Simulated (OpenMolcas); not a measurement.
# One shape, several levels: triplet MoO3

Aim: a comparison of 6 runs (UHF/def2-SVPD, UBHLYP/def2-SVPD, UBLYP/def2-SVPD, UM06-2X/def2-SVPD, UPBE0/def2-SVPD, USVWN5/def2-SVPD) of triplet MoO3. 

Program for the calculation: OpenMolcas 26.06.

2 further runs of the same task are left out: 2 set aside as unsound or not needed.

### Step 1. The system as given

MoO3 has 4 atoms, charge 0, and is taken as a triplet. SMILES of the parent species: `[O]=[Mo](=[O])=[O]`. The shape is that of a PBE0-D4/def2-TZVP optimisation. That shape belongs to the parent species and isn't relaxed for this state.

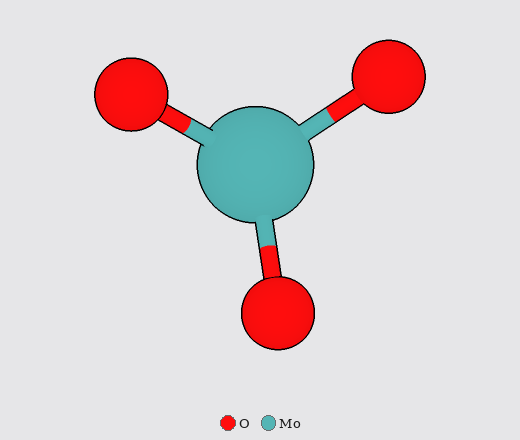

Viewed from a chosen angle; oxygen red, molybdenum teal.

### Step 2. The energy at UHF/def2-SVPD (core potential) (run 1)

File test.inp:

```
>>> EXPORT MOLCAS_PRINT=2

&GATEWAY
 BasLib = $CurrDir
 Coord
 4
 angstrom
 O       -0.968000      -0.149800       1.262500
 Mo      -0.138100      -0.336500      -0.200300
 O        1.507000      -0.607600       0.088800
 O       -0.345200       1.033600      -1.171400
 Basis = def2-SVPD
 Group = NoSym

&SEWARD

&SCF
 UHF
 Spin = 3
 Thresholds = 1e-10 1e-07 1e-07 1e-05
 PrOrbitals = 1 1
```

The basis set def2-SVPD is read from a file made from the Basis Set Exchange's data (not shown).

Launch:

```
$ export MOLCAS_MEM=1860
$ pymolcas test.inp > test.log
```

The log of the run:

```text
--- Start Module: gateway ---
[...]
--- Stop Module: gateway /rc=_RC_ALL_IS_WELL_ ---
--- Start Module: seward ---
[...]
      Basis functions          103
--- Stop Module: seward /rc=_RC_ALL_IS_WELL_ ---
[...]
--- Start Module: scf ---
[...]
       Convergence after  76 Iterations
[...]
::    Total SCF energy                               -291.8393318854
[...]
      Total spin, S                                     1.1452898521
[...]
      Total electronic charge=   38.000000
      Total            charge=   -0.000000
[...]
      Dipole Moment (debye):
      Origin of the operator (angstrom)=   -0.0714   -0.1955   -0.1147
                   X= -1.1714E+00               Y= -2.4743E+00               Z= -1.5043E+00           Total=  3.1237E+00
      Quadrupole Moment (debye*angstrom):
[...]
--- Stop Module: scf /rc=_RC_ALL_IS_WELL_ ---
[...]
```

It took 35 s on 1 thread of Arm Neoverse V2, shared host; peak memory 0.58 GiB.

### Step 3. The energy at UBHLYP/def2-SVPD (core potential) (run 2)

File coord.xyz:

```xyz
4

O     -0.968000    -0.149800     1.262500
Mo    -0.138100    -0.336500    -0.200300
O      1.507000    -0.607600     0.088800
O     -0.345200     1.033600    -1.171400
```

File test.inp:

```
>>> EXPORT MOLCAS_PRINT=2
&GATEWAY
BasLib = $CurrDir
Coord = coord.xyz
Basis = def2-SVPD
Group = NoSym
&SEWARD
GridInput
Grid=UltraFine
End of Grid
&SCF
UHF
Spin = 3
KSDFT = HYB_GGA_XC_BHANDHLYP
Thresholds = 1e-10 1e-07 1e-07 1e-05
PrOrbitals = 0
```

The basis set def2-SVPD is read from a file made from the Basis Set Exchange's data (not shown).

Launch:

```
$ export MOLCAS_MEM=1860
$ pymolcas test.inp > test.log
```

The log of the run:

```text
--- Start Module: gateway ---
[...]
--- Stop Module: gateway /rc=_RC_ALL_IS_WELL_ ---
--- Start Module: seward ---
[...]
      Basis functions          103
--- Stop Module: seward /rc=_RC_ALL_IS_WELL_ ---
[...]
--- Start Module: scf ---
[...]
       Convergence after  38 Iterations
[...]
::    Total KS-DFT energy                            -293.4057848172
[...]
      Total spin, S                                     1.0333822281
[...]
      Total electronic charge=   38.000000
      Total            charge=   -0.000000
[...]
      Dipole Moment (debye):
      Origin of the operator (angstrom)=   -0.0714   -0.1955   -0.1147
                   X= -1.0241E+00               Y= -2.1632E+00               Z= -1.3152E+00           Total=  2.7310E+00
      Quadrupole Moment (debye*angstrom):
[...]
--- Stop Module: scf /rc=_RC_ALL_IS_WELL_ ---
[...]
```

Run time: 69 s. Hardware: 1 thread of Arm Neoverse V2, shared host; peak memory 0.58 GiB.

Run 3 isn't shown in full; the table further down has it.

### Step 4. The energy at UM06-2X/def2-SVPD (core potential) (run 4)

File input.xyz:

```xyz
4

O     -0.968000    -0.149800     1.262500
Mo    -0.138100    -0.336500    -0.200300
O      1.507000    -0.607600     0.088800
O     -0.345200     1.033600    -1.171400
```

File job.input:

```
&GATEWAY
  BasLib = $CurrDir
  Coord = input.xyz
  Basis = def2-SVPD
  Group = NoSym

&SEWARD
  GridInput
  Grid=UltraFine
  End of Grid

&SCF
  UHF
  Spin = 3
  KSDFT = M062X
  Thresholds = 1e-10 1e-07 1e-07 1e-05
  PrOrbitals = 1 2
```

The basis set def2-SVPD is read from a file made from the Basis Set Exchange's data (not shown).

Launch:

```
$ export MOLCAS_MEM=1860
$ pymolcas job.input > job.log
```

The log of the run:

```text
--- Start Module: gateway ---
[...]
--- Stop Module: gateway /rc=_RC_ALL_IS_WELL_ ---
--- Start Module: seward ---
[...]
      Basis functions          103
--- Stop Module: seward /rc=_RC_ALL_IS_WELL_ ---
[...]
--- Start Module: scf ---
[...]
       Convergence after  71 Iterations
[...]
::    Total KS-DFT energy                            -293.4367738697
[...]
      Total spin, S                                     1.0191043137
[...]
      Total electronic charge=   38.000000
      Total            charge=   -0.000000
[...]
      Dipole Moment (debye):
      Origin of the operator (angstrom)=   -0.0714   -0.1955   -0.1147
                   X= -8.9748E-01               Y= -1.8950E+00               Z= -1.1532E+00           Total=  2.3930E+00
      Quadrupole Moment (debye*angstrom):
[...]
--- Stop Module: scf /rc=_RC_ALL_IS_WELL_ ---
[...]
```

Wall time 3.3 min (1 thread of Arm Neoverse V2, shared host); peak memory 0.58 GiB.

Run 5 isn't shown in full; the table further down has it.

### Step 5. A single-point energy at USVWN5/def2-SVPD (core potential) (run 6)

File test.input:

```
>>> EXPORT MOLCAS_PRINT=2
&GATEWAY
BASLIB
$CurrDir
COORD
4
angstrom
O       -0.968000      -0.149800       1.262500
Mo      -0.138100      -0.336500      -0.200300
O        1.507000      -0.607600       0.088800
O       -0.345200       1.033600      -1.171400
BASIS
def2-SVPD
GROUP
NoSym
&SEWARD
GRIDINPUT
Grid=UltraFine
End of Grid
&SCF
UHF
SPIN
3
KSDFT
SVWN5
THRESHOLDS
1e-10 1e-07 1e-07 1e-05
PRORBITALS
0
```

The basis set def2-SVPD is read from a file made from the Basis Set Exchange's data (not shown).

Launch:

```
$ export MOLCAS_MEM=1860
$ pymolcas test.input > test.log
```

The log of the run:

```text
--- Start Module: gateway ---
[...]
--- Stop Module: gateway /rc=_RC_ALL_IS_WELL_ ---
--- Start Module: seward ---
[...]
      Basis functions          103
--- Stop Module: seward /rc=_RC_ALL_IS_WELL_ ---
[...]
--- Start Module: scf ---
[...]
       Convergence after  44 Iterations
[...]
::    Total KS-DFT energy                            -292.0232228677
[...]
      Total spin, S                                     1.0013437844
[...]
      Total electronic charge=   38.000000
      Total            charge=   -0.000000
[...]
      Dipole Moment (debye):
      Origin of the operator (angstrom)=   -0.0714   -0.1955   -0.1147
                   X= -6.8006E-01               Y= -1.4382E+00               Z= -8.7314E-01           Total=  1.8148E+00
      Quadrupole Moment (debye*angstrom):
[...]
--- Stop Module: scf /rc=_RC_ALL_IS_WELL_ ---
[...]
```

Wall time 53 s (1 thread of Arm Neoverse V2, shared host); peak memory 0.58 GiB.

### Step 6. Overview of the runs

```tsv
run	level	integration grid	energy (Eh)	dipole moment (D)	HOMO energy (eV)	⟨S²⟩	wall time
1	UHF/def2-SVPD (core potential)	–	-291.839332	3.12	-10.87	2.457	35 s
2	UBHLYP/def2-SVPD (core potential)	UltraFine	-293.405785	2.73	-8.58	2.101	69 s
3	UBLYP/def2-SVPD (core potential)	UltraFine	-293.686572	1.90	-5.58	2.008	72 s
4	UM06-2X/def2-SVPD (core potential)	UltraFine	-293.436774	2.39	-8.47	2.058	3.3 min
5	UPBE0/def2-SVPD (core potential)	UltraFine	-293.426943	2.26	-7.16	2.038	79 s
6	USVWN5/def2-SVPD (core potential)	UltraFine	-292.023223	1.81	-5.79	2.004	53 s
```

### Step 7. Summary of results

```
                                 quantity          value
                      run 6: total energy  -292.02322 Eh
                     run 6: dipole moment         1.81 D
run 6: HOMO energy (highest over α and β)       -5.79 eV
                              run 6: ⟨S²⟩          2.004
```

In words: The dipole moment (its size) runs from 1.81 D (USVWN5/def2-SVPD) to 3.12 D (UHF/def2-SVPD). Totals of different functionals can't be ranked against each other. Spin contamination of the reference: run 1 ⟨S²⟩ = 2.46, run 2 ⟨S²⟩ = 2.10. All runs together took 8.4 min, the longest 3.3 min.
